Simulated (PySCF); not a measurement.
**C₂H₉GaSi: NMR shifts at several levels of theory**

Aim: compute the NMR shifts of C₂H₉GaSi (`[CH3][GaH][CH2][SiH3]`) at several levels, and see how far they spread and what each costs.

Computed with PySCF 2.14.0, with density-fitted response routines of our own, on a single molecule in the gas phase. Atoms count from 0, in the outputs and in this text.

1 further run of the same task is left out (for a known fault of the program). Runs told in other sessions of the task aren't counted.

### Step 1. The molecule as given

13 atoms, charge 0, multiplicity 1; geometry from: GFN2-xTB. The atoms were then displaced at random by about 0.01 Å, so the start is not that level's minimum.

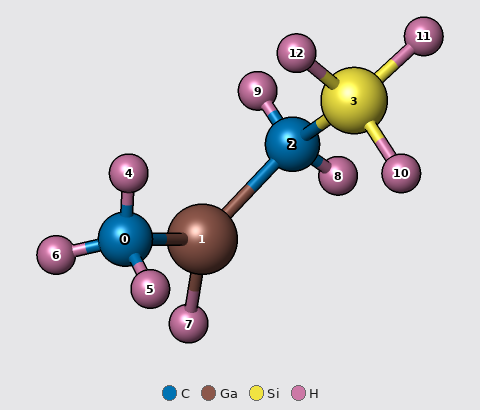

The starting geometry (carbon blue, gallium brown, silicon yellow, hydrogen pink), atoms numbered.

### Step 2. Optimising the geometry at PBE0-D3(BJ)/def2-SVP

The job: settings as JSON, then the geometry in Å.

```
{"job": {"xc": "PBE0", "basis": "def2-SVP", "d3": "d3bj", "grid": 1, "shake": 0.01, "kind": "geom"}, "charge": 0, "multiplicity": 1}
C      2.245770    -0.492160     0.259250
Ga     0.864090     1.012750    -0.040730
C     -1.091740     0.809660    -0.635530
Si    -1.841700    -0.711480     0.164470
H      1.854450    -1.425110    -0.150970
H      2.430180    -0.602570     1.317700
H      3.188410    -0.243900    -0.233300
H      1.395350     2.524170     0.205570
H     -1.624430     1.724110    -0.334950
H     -1.128590     0.721780    -1.707030
H     -1.777010    -0.621980     1.642630
H     -3.286760    -0.788490    -0.201440
H     -1.222200    -1.923670    -0.295990
```

Command:

```console
$ OMP_NUM_THREADS=1 python probes_run.py task.json out
```

This one command runs all jobs of the session in turn.

Output:

```text
step   0  E = -2295.08771769  max force = 0.028695
step   1  E = -2295.09419573  max force = 0.012671
step   2  E = -2295.09578833  max force = 0.004378
step   3  E = -2295.09600251  max force = 0.001817
step   4  E = -2295.09608057  max force = 0.000948
step   5  E = -2295.09612389  max force = 0.000914
step   6  E = -2295.09619617  max force = 0.001037
step   7  E = -2295.09625609  max force = 0.001549
step   8  E = -2295.09636403  max force = 0.001972
step   9  E = -2295.09648516  max force = 0.001592
step  10  E = -2295.09667409  max force = 0.001241
step  11  E = -2295.09676330  max force = 0.001004
step  12  E = -2295.09679881  max force = 0.000817
step  13  E = -2295.09682062  max force = 0.000391
step  14  E = -2295.09682794  max force = 0.000269
optimisation converged
```

It took 1.7 min on 1 thread of Arm Neoverse V1, shared host; peak memory 0.54 GiB.

Relaxation path:

```tsv
step	energy from step 0 (eV)	largest force component (eV/Å)
0	0.0000	1.4756
1	-0.1763	0.6516
2	-0.2196	0.2251
3	-0.2254	0.0934
4	-0.2276	0.0487
5	-0.2287	0.0470
6	-0.2307	0.0533
7	-0.2323	0.0797
8	-0.2353	0.1014
9	-0.2386	0.0819
10	-0.2437	0.0638
11	-0.2461	0.0516
12	-0.2471	0.0420
13	-0.2477	0.0201
14	-0.2479	0.0138
```

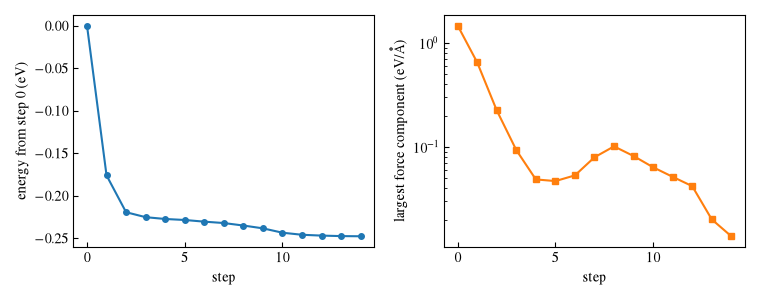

Energy and force, step by step.

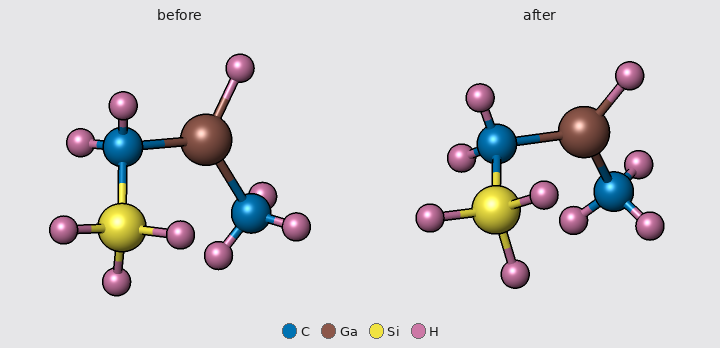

Before and after, at one scale.

Distances of close pairs at the start and the end, largest changes first:

```tsv
bond	before (Å)	after (Å)	change (Å)
C0–Ga1	2.065	1.967	-0.098
Ga1–C2	2.054	1.975	-0.080
Si3–H12	1.437	1.498	+0.061
Ga1–H7	1.621	1.577	-0.044
C2–H9	1.076	1.104	+0.028
C0–H5	1.080	1.104	+0.023
Si3–H10	1.482	1.498	+0.016
C0–H6	1.092	1.101	+0.009
```

The final coordinates are the input of the step that follows.

```tsv
at the end point	value
point group (found at 0.08 Å tolerance)	C1
rotational constants (GHz, main isotopes)	7.208, 1.637, 1.476
dipole moment (D)	1.06
```

### Step 3. NMR shieldings: PBE0/pcSseg-1

The job: settings as JSON, then the geometry in Å.

```
{"job": {"kind": "nmr", "xc": "PBE0", "basis": "pcSseg-1", "pop": false}, "charge": 0, "multiplicity": 1}
C      2.302451    -0.350600    -0.042096
Ga     0.837613     0.946806     0.157912
C     -0.917201     0.601891    -0.679226
Si    -1.980499    -0.573173     0.323283
H      2.117490    -1.077431    -0.846544
H      2.417913    -0.911969     0.900961
H      3.262785     0.154603    -0.229401
H      1.023401     2.251507     1.023165
H     -1.469060     1.546148    -0.816719
H     -0.758418     0.143798    -1.670889
H     -2.217490    -0.035029     1.701397
H     -3.317111    -0.816660    -0.306608
H     -1.296035    -1.896875     0.474393
```

With the program's defaults for keys left out, this is: GIAO PBE0/pcSseg-1 NMR shielding, non-relativistic, gas phase.

Output:

```text
coarse grid: 46440 points
cycle   1  E = -2295.1506976305  dE = -6.442e-01  |g| = 1.034e+00  |ddm| = 3.177e+00
cycle   2  E = -2295.0770088130  dE =  7.369e-02  |g| = 1.220e+00  |ddm| = 1.166e+00
cycle   3  E = -2295.2602650184  dE = -1.833e-01  |g| = 7.360e-02  |ddm| = 7.441e-01
cycle   4  E = -2295.2610914263  dE = -8.264e-04  |g| = 2.177e-02  |ddm| = 7.647e-02
cycle   5  E = -2295.2612178822  dE = -1.265e-04  |g| = 5.976e-03  |ddm| = 2.558e-02
cycle   6  E = -2295.2612268321  dE = -8.950e-06  |g| = 9.815e-04  |ddm| = 5.690e-03
final grid: 95984 points
cycle   7  E = -2295.2612150139  dE = -8.071e-08  |g| = 9.065e-04  |ddm| = 2.432e-03
cycle   8  E = -2295.2612149682  dE =  4.571e-08  |g| = 1.034e-03  |ddm| = 1.877e-03
cycle   9  E = -2295.2612152268  dE = -2.585e-07  |g| = 1.524e-04  |ddm| = 9.605e-04
cycle  10  E = -2295.2612152321  dE = -5.386e-09  |g| = 7.604e-06  |ddm| = 1.480e-04
cycle  11  E = -2295.2612152322  dE = -1.683e-11  |g| = 3.239e-06  |ddm| = 9.093e-06
converged SCF energy = -2295.2612152322

GIAO shielding tensors (ppm)
atom      isotropic    diamagn.    paramagn.     s11        s22        s33       span
  0 C      184.036     253.863     -69.826    165.530    189.435    197.145     31.615
  1 Ga    1039.752    2638.660   -1598.908    794.067   1033.905   1291.285    497.218
  2 C      185.017     258.221     -73.204    164.935    184.490    205.627     40.691
  3 Si     429.752     879.073    -449.321    401.689    411.817    475.750     74.060
  4 H       30.855      31.571      -0.716     26.089     29.275     37.201     11.112
  5 H       31.196      30.250       0.946     27.033     28.048     38.507     11.473
  6 H       30.908      28.504       2.405     26.423     27.638     38.664     12.241
  7 H       25.034      28.547      -3.513     19.822     20.718     34.563     14.741
  8 H       30.830      30.644       0.186     25.840     28.123     38.526     12.687
  9 H       31.101      32.151      -1.050     26.548     28.657     38.097     11.549
 10 H       27.308      28.724      -1.416     23.777     25.665     32.483      8.707
 11 H       27.023      27.838      -0.815     23.629     24.475     32.963      9.334
 12 H       27.300      29.319      -2.020     23.481     26.442     31.975      8.494
```

Wall time 14 s (1 thread of Arm Neoverse V1, shared host); peak memory 0.87 GiB.

The references, computed at this level on geometries of the same kind, shield at (ppm): 1H TMS 31.27, 13C TMS 184.4, 29Si TMS 352.0, 71Ga GaH4- 1710. Their shielding less the atom's gives the shift. The references are single molecules in the gas phase. Shifts against hydride references such as AlH4− lie on their own scale. Atoms listed in one row are averaged.

```tsv
atoms	environment	σ (ppm)	δ (ppm)
C0	methyl carbon bonded to Ga	184.0	0.4
C2	sp3 CH2 bonded to Ga and Si	185.0	-0.6
H7	hydrogen on a Ga bonded to 2 C	25.03	6.23
H10, H11, H12	hydrogen on a silicon bonded to C	27.21	4.06
H8, H9	hydrogen on an sp3 CH2 bonded to Ga and Si	30.97	0.30
H4, H5, H6	hydrogen on a methyl carbon bonded to Ga	30.99	0.28
Ga1	Ga bonded to 2 C, H	1040	670
Si3	silicon bonded to C, 3 H	429.8	-77.8
```

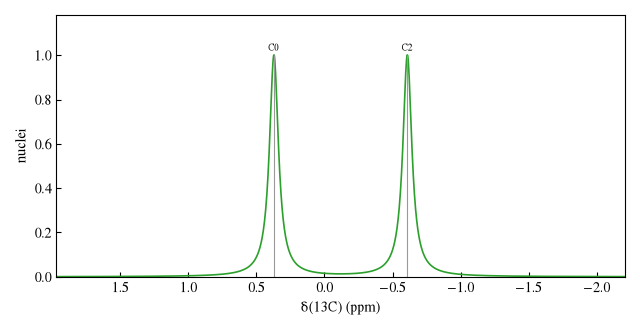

13C lines at the computed shifts, without couplings. Lines are broadened to a width of 0.08 ppm (Lorentzian).

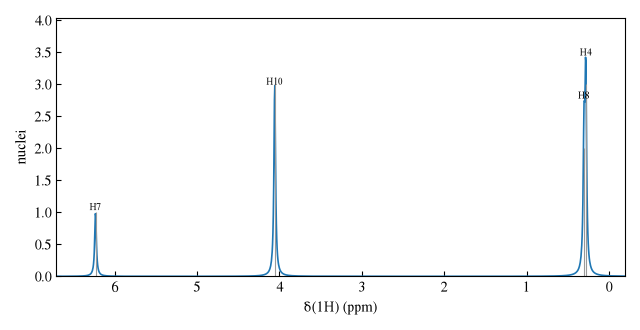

1H lines at the computed shifts, without couplings. Lines are broadened to a width of 0.02 ppm (Lorentzian).

### Step 4. NMR shieldings: mPW1PW91/pcSseg-1

The job, as its differences from that of step 3:

```diff
@@ -1,2 +1,2 @@
-{"job": {"kind": "nmr", "xc": "PBE0", "basis": "pcSseg-1", "pop": false}, "charge": 0, "multiplicity": 1}
+{"job": {"kind": "nmr", "xc": "mPW1PW91", "basis": "pcSseg-1", "pop": false}, "charge": 0, "multiplicity": 1}
 C      2.302451    -0.350600    -0.042096
```

Level: GIAO mPW1PW91/pcSseg-1 NMR shielding, non-relativistic, gas phase.

Output:

```text
coarse grid: 46440 points
cycle   1  E = -2295.7878986723  dE = -6.436e-01  |g| = 1.023e+00  |ddm| = 3.177e+00
cycle   2  E = -2295.7147711317  dE =  7.313e-02  |g| = 1.210e+00  |ddm| = 1.168e+00
cycle   3  E = -2295.8969416513  dE = -1.822e-01  |g| = 7.263e-02  |ddm| = 7.423e-01
cycle   4  E = -2295.8977405645  dE = -7.989e-04  |g| = 2.158e-02  |ddm| = 7.542e-02
cycle   5  E = -2295.8978653734  dE = -1.248e-04  |g| = 5.852e-03  |ddm| = 2.517e-02
cycle   6  E = -2295.8978740140  dE = -8.641e-06  |g| = 1.009e-03  |ddm| = 5.652e-03
final grid: 95984 points
cycle   7  E = -2295.8978486554  dE = -7.978e-08  |g| = 9.576e-04  |ddm| = 2.482e-03
cycle   8  E = -2295.8978485914  dE =  6.401e-08  |g| = 1.109e-03  |ddm| = 1.949e-03
cycle   9  E = -2295.8978488890  dE = -2.976e-07  |g| = 1.535e-04  |ddm| = 1.017e-03
cycle  10  E = -2295.8978488947  dE = -5.741e-09  |g| = 8.510e-06  |ddm| = 1.546e-04
cycle  11  E = -2295.8978488947  dE = -1.273e-11  |g| = 3.594e-06  |ddm| = 9.531e-06
converged SCF energy = -2295.8978488947

GIAO shielding tensors (ppm)
atom      isotropic    diamagn.    paramagn.     s11        s22        s33       span
  0 C      182.980     253.971     -70.991    164.751    188.303    195.887     31.137
  1 Ga    1034.354    2638.839   -1604.485    786.997   1028.848   1287.216    500.218
  2 C      184.124     258.474     -74.350    164.034    183.663    204.675     40.641
  3 Si     426.955     879.136    -452.181    399.157    409.081    472.628     73.470
  4 H       30.903      31.680      -0.777     26.177     29.344     37.186     11.009
  5 H       31.237      30.348       0.889     27.114     28.116     38.481     11.366
  6 H       30.957      28.543       2.413     26.507     27.714     38.649     12.142
  7 H       25.113      28.619      -3.506     19.905     20.801     34.632     14.726
  8 H       30.892      30.708       0.183     25.943     28.198     38.534     12.590
  9 H       31.157      32.258      -1.101     26.637     28.733     38.102     11.465
 10 H       27.395      28.813      -1.418     23.876     25.757     32.553      8.677
 11 H       27.108      27.892      -0.784     23.725     24.567     33.032      9.307
 12 H       27.384      29.426      -2.041     23.580     26.528     32.045      8.464
```

Run time: 14 s. Hardware: 1 thread of Arm Neoverse V1, shared host; peak memory 0.78 GiB.

This run: δ C0 0.6, C2 -0.6, Ga1 669, Si3 -76.1, H7 6.20, H10 4.02 ppm (means over like atoms).

### Step 5. Nuclear shieldings: WP04/pcSseg-1

The job, as its differences from that of step 4:

```diff
@@ -1,2 +1,2 @@
-{"job": {"kind": "nmr", "xc": "mPW1PW91", "basis": "pcSseg-1", "pop": false}, "charge": 0, "multiplicity": 1}
+{"job": {"kind": "nmr", "xc": "WP04", "basis": "pcSseg-1", "pop": false}, "charge": 0, "multiplicity": 1}
 C      2.302451    -0.350600    -0.042096
```

Level: GIAO WP04/pcSseg-1 NMR shielding, non-relativistic, gas phase.

Output:

```text
coarse grid: 46440 points
cycle   1  E = -2311.8471801617  dE = -6.487e-01  |g| = 8.135e-01  |ddm| = 3.244e+00
cycle   2  E = -2311.6967964737  dE =  1.504e-01  |g| = 1.074e+00  |ddm| = 1.494e+00
cycle   3  E = -2311.9886675402  dE = -2.919e-01  |g| = 9.841e-02  |ddm| = 1.006e+00
cycle   4  E = -2311.9905921220  dE = -1.925e-03  |g| = 4.154e-02  |ddm| = 1.222e-01
cycle   5  E = -2311.9909884390  dE = -3.963e-04  |g| = 1.160e-02  |ddm| = 4.165e-02
cycle   6  E = -2311.9910250895  dE = -3.665e-05  |g| = 2.327e-03  |ddm| = 1.207e-02
cycle   7  E = -2311.9910261528  dE = -1.063e-06  |g| = 8.028e-04  |ddm| = 2.397e-03
final grid: 95984 points
cycle   8  E = -2311.9910057212  dE =  2.858e-08  |g| = 1.177e-03  |ddm| = 2.310e-03
cycle   9  E = -2311.9910054577  dE =  2.635e-07  |g| = 1.729e-03  |ddm| = 2.055e-03
cycle  10  E = -2311.9910059287  dE = -4.709e-07  |g| = 9.571e-05  |ddm| = 1.220e-03
cycle  11  E = -2311.9910059307  dE = -2.022e-09  |g| = 1.325e-05  |ddm| = 8.328e-05
cycle  12  E = -2311.9910059307  dE = -5.275e-11  |g| = 1.632e-06  |ddm| = 1.767e-05
converged SCF energy = -2311.9910059307

GIAO shielding tensors (ppm)
atom      isotropic    diamagn.    paramagn.     s11        s22        s33       span
  0 C      171.368     254.567     -83.200    156.545    175.291    182.267     25.721
  1 Ga    1078.844    2644.921   -1566.077    857.181   1088.814   1290.538    433.357
  2 C      172.457     260.015     -87.558    153.891    172.199    191.280     37.389
  3 Si     406.402     881.152    -474.749    379.383    388.700    451.124     71.740
  4 H       31.242      32.579      -1.337     26.931     29.793     37.001     10.071
  5 H       31.488      31.078       0.410     27.780     28.636     38.048     10.269
  6 H       31.281      28.599       2.682     27.231     28.284     38.329     11.097
  7 H       26.181      29.791      -3.611     21.083     21.782     35.678     14.595
  8 H       31.321      31.024       0.297     26.843     28.823     38.296     11.453
  9 H       31.527      33.133      -1.606     27.407     29.344     37.829     10.423
 10 H       28.245      29.868      -1.623     24.933     26.677     33.126      8.193
 11 H       27.947      28.439      -0.492     24.753     25.513     33.575      8.822
 12 H       28.238      30.822      -2.584     24.669     27.388     32.657      7.989
```

Wall time 14 s (1 thread of Arm Neoverse V1, shared host); peak memory 0.82 GiB.

Key values: δ C0 1.1, C2 0.0, Ga1 588, Si3 -67.7, H7 5.38, H10 3.42 ppm (means over like atoms).

### Step 6. NMR shieldings: B97-2/pcSseg-1

The job, as its differences from that of step 5:

```diff
@@ -1,2 +1,2 @@
-{"job": {"kind": "nmr", "xc": "WP04", "basis": "pcSseg-1", "pop": false}, "charge": 0, "multiplicity": 1}
+{"job": {"kind": "nmr", "xc": "B97-2", "basis": "pcSseg-1", "pop": false}, "charge": 0, "multiplicity": 1}
 C      2.302451    -0.350600    -0.042096
```

Level: GIAO B97-2/pcSseg-1 NMR shielding, non-relativistic, gas phase.

Output:

```text
coarse grid: 46440 points
cycle   1  E = -2296.1253301107  dE = -6.550e-01  |g| = 9.283e-01  |ddm| = 3.178e+00
cycle   2  E = -2296.0514842056  dE =  7.385e-02  |g| = 1.117e+00  |ddm| = 1.156e+00
cycle   3  E = -2296.2248307952  dE = -1.733e-01  |g| = 7.526e-02  |ddm| = 7.416e-01
cycle   4  E = -2296.2257402873  dE = -9.095e-04  |g| = 2.271e-02  |ddm| = 8.170e-02
cycle   5  E = -2296.2258823156  dE = -1.420e-04  |g| = 5.952e-03  |ddm| = 2.678e-02
cycle   6  E = -2296.2258915358  dE = -9.220e-06  |g| = 1.037e-03  |ddm| = 5.943e-03
final grid: 95984 points
cycle   7  E = -2296.2258830280  dE = -6.406e-08  |g| = 9.853e-04  |ddm| = 2.526e-03
cycle   8  E = -2296.2258829198  dE =  1.082e-07  |g| = 1.186e-03  |ddm| = 2.060e-03
cycle   9  E = -2296.2258832867  dE = -3.669e-07  |g| = 1.554e-04  |ddm| = 1.127e-03
cycle  10  E = -2296.2258832937  dE = -6.949e-09  |g| = 9.598e-06  |ddm| = 1.724e-04
cycle  11  E = -2296.2258832937  dE = -1.819e-11  |g| = 3.679e-06  |ddm| = 1.013e-05
converged SCF energy = -2296.2258832937

GIAO shielding tensors (ppm)
atom      isotropic    diamagn.    paramagn.     s11        s22        s33       span
  0 C      183.132     253.655     -70.523    165.821    188.105    195.470     29.648
  1 Ga    1050.112    2639.869   -1589.758    807.220   1050.882   1292.232    485.012
  2 C      184.287     258.130     -73.843    164.964    183.658    204.240     39.276
  3 Si     432.237     879.215    -446.978    404.687    414.421    477.605     72.918
  4 H       30.977      31.743      -0.766     26.310     29.421     37.200     10.890
  5 H       31.289      30.406       0.883     27.220     28.210     38.438     11.218
  6 H       31.021      28.569       2.452     26.625     27.805     38.634     12.008
  7 H       25.233      28.778      -3.545     20.039     20.925     34.736     14.697
  8 H       30.969      30.725       0.245     26.079     28.296     38.533     12.455
  9 H       31.232      32.311      -1.080     26.769     28.835     38.091     11.322
 10 H       27.501      28.972      -1.471     24.019     25.876     32.608      8.589
 11 H       27.212      28.019      -0.807     23.864     24.690     33.082      9.217
 12 H       27.494      29.618      -2.124     23.732     26.642     32.108      8.377
```

Wall time 14 s (1 thread of Arm Neoverse V1, shared host); peak memory 0.82 GiB.

Key values: δ C0 0.6, C2 -0.6, Ga1 656, Si3 -74.8, H7 6.14, H10 3.97 ppm (means over like atoms).

### Step 7. Nuclear shieldings: BHandHLYP/pcSseg-1

The job, as its differences from that of step 6:

```diff
@@ -1,2 +1,2 @@
-{"job": {"kind": "nmr", "xc": "B97-2", "basis": "pcSseg-1", "pop": false}, "charge": 0, "multiplicity": 1}
+{"job": {"kind": "nmr", "xc": "BHandHLYP", "basis": "pcSseg-1", "pop": false}, "charge": 0, "multiplicity": 1}
 C      2.302451    -0.350600    -0.042096
```

Level: GIAO BHandHLYP/pcSseg-1 NMR shielding, non-relativistic, gas phase.

Output:

```text
coarse grid: 46440 points
cycle   1  E = -2295.5847103042  dE = -6.599e-01  |g| = 7.905e-01  |ddm| = 3.101e+00
cycle   2  E = -2295.5902506709  dE = -5.540e-03  |g| = 7.516e-01  |ddm| = 7.352e-01
cycle   3  E = -2295.6507858176  dE = -6.054e-02  |g| = 5.281e-02  |ddm| = 3.998e-01
cycle   4  E = -2295.6511010946  dE = -3.153e-04  |g| = 1.305e-02  |ddm| = 4.238e-02
cycle   5  E = -2295.6511381487  dE = -3.705e-05  |g| = 3.620e-03  |ddm| = 1.340e-02
cycle   6  E = -2295.6511418840  dE = -3.735e-06  |g| = 7.375e-04  |ddm| = 4.505e-03
final grid: 95984 points
cycle   7  E = -2295.6511295456  dE = -7.550e-08  |g| = 5.271e-04  |ddm| = 1.338e-03
cycle   8  E = -2295.6511295613  dE = -1.571e-08  |g| = 4.483e-04  |ddm| = 7.754e-04
cycle   9  E = -2295.6511296105  dE = -4.912e-08  |g| = 4.068e-05  |ddm| = 3.568e-04
cycle  10  E = -2295.6511296109  dE = -4.061e-10  |g| = 6.116e-06  |ddm| = 4.055e-05
converged SCF energy = -2295.6511296109

GIAO shielding tensors (ppm)
atom      isotropic    diamagn.    paramagn.     s11        s22        s33       span
  0 C      184.945     252.504     -67.558    167.983    189.232    197.621     29.639
  1 Ga    1110.676    2638.379   -1527.704    874.415   1113.704   1343.907    469.492
  2 C      185.746     257.528     -71.781    166.421    185.347    205.471     39.051
  3 Si     432.307     877.649    -445.342    403.844    414.895    478.183     74.339
  4 H       31.102      31.590      -0.488     26.263     29.489     37.554     11.290
  5 H       31.436      30.332       1.103     27.277     28.232     38.798     11.521
  6 H       31.156      28.637       2.519     26.625     27.831     39.012     12.387
  7 H       25.529      28.871      -3.342     20.381     21.056     35.149     14.768
  8 H       31.201      30.792       0.410     26.289     28.365     38.951     12.662
  9 H       31.466      32.312      -0.846     26.969     28.933     38.496     11.527
 10 H       27.656      28.948      -1.291     24.123     26.010     32.836      8.714
 11 H       27.377      28.008      -0.632     23.964     24.848     33.319      9.355
 12 H       27.648      29.552      -1.903     23.826     26.791     32.327      8.501
```

It took 14 s on 1 thread of Arm Neoverse V1, shared host; peak memory 0.82 GiB.

This run: δ C0 -1.0, C2 -1.8, Ga1 637, Si3 -73.9, H7 5.91, H10 3.88 ppm (means over like atoms).

### Step 8. NMR shieldings: CAM-B3LYP/pcSseg-1

The job, as its differences from that of step 7:

```diff
@@ -1,2 +1,2 @@
-{"job": {"kind": "nmr", "xc": "BHandHLYP", "basis": "pcSseg-1", "pop": false}, "charge": 0, "multiplicity": 1}
+{"job": {"kind": "nmr", "xc": "CAM-B3LYP", "basis": "pcSseg-1", "pop": false}, "charge": 0, "multiplicity": 1}
 C      2.302451    -0.350600    -0.042096
```

With the program's defaults for keys left out, this is: GIAO CAM-B3LYP/pcSseg-1 NMR shielding, non-relativistic, gas phase.

Output:

```text
coarse grid: 46440 points
cycle   1  E = -2295.7313277250  dE = -6.310e-01  |g| = 9.892e-01  |ddm| = 3.112e+00
cycle   2  E = -2295.7147357092  dE =  1.659e-02  |g| = 1.045e+00  |ddm| = 9.019e-01
cycle   3  E = -2295.8221759168  dE = -1.074e-01  |g| = 6.221e-02  |ddm| = 5.191e-01
cycle   4  E = -2295.8225282105  dE = -3.523e-04  |g| = 1.811e-02  |ddm| = 4.638e-02
cycle   5  E = -2295.8226019867  dE = -7.378e-05  |g| = 3.719e-03  |ddm| = 1.644e-02
cycle   6  E = -2295.8226063664  dE = -4.380e-06  |g| = 1.029e-03  |ddm| = 6.259e-03
final grid: 95984 points
cycle   7  E = -2295.8225928497  dE = -1.361e-07  |g| = 7.577e-04  |ddm| = 1.789e-03
cycle   8  E = -2295.8225928773  dE = -2.759e-08  |g| = 6.490e-04  |ddm| = 1.099e-03
cycle   9  E = -2295.8225929682  dE = -9.089e-08  |g| = 6.570e-05  |ddm| = 4.949e-04
cycle  10  E = -2295.8225929691  dE = -8.977e-10  |g| = 7.482e-06  |ddm| = 5.509e-05
converged SCF energy = -2295.8225929691

GIAO shielding tensors (ppm)
atom      isotropic    diamagn.    paramagn.     s11        s22        s33       span
  0 C      182.072     251.807     -69.735    162.732    187.646    195.838     33.106
  1 Ga     998.747    2638.649   -1639.902    728.363    978.421   1289.458    561.096
  2 C      182.250     256.799     -74.549    160.838    182.374    203.538     42.700
  3 Si     422.851     878.582    -455.731    393.874    404.978    469.701     75.827
  4 H       30.887      31.399      -0.512     26.187     29.367     37.108     10.922
  5 H       31.269      30.116       1.154     27.209     28.131     38.467     11.258
  6 H       30.958      28.387       2.571     26.538     27.739     38.598     12.060
  7 H       25.077      28.727      -3.650     19.948     20.780     34.504     14.556
  8 H       30.940      30.529       0.411     26.156     28.274     38.390     12.234
  9 H       31.210      32.079      -0.869     26.839     28.816     37.975     11.136
 10 H       27.455      28.846      -1.390     23.955     25.832     32.579      8.623
 11 H       27.197      27.848      -0.651     23.848     24.702     33.042      9.194
 12 H       27.445      29.482      -2.038     23.659     26.612     32.063      8.403
```

It took 19 s on 1 thread of Arm Neoverse V1, shared host; peak memory 0.83 GiB.

Key values: δ C0 0.4, C2 0.2, Ga1 707, Si3 -79.4, H7 6.25, H10 3.96 ppm (means over like atoms).

(Continued in part 2 of 2.)
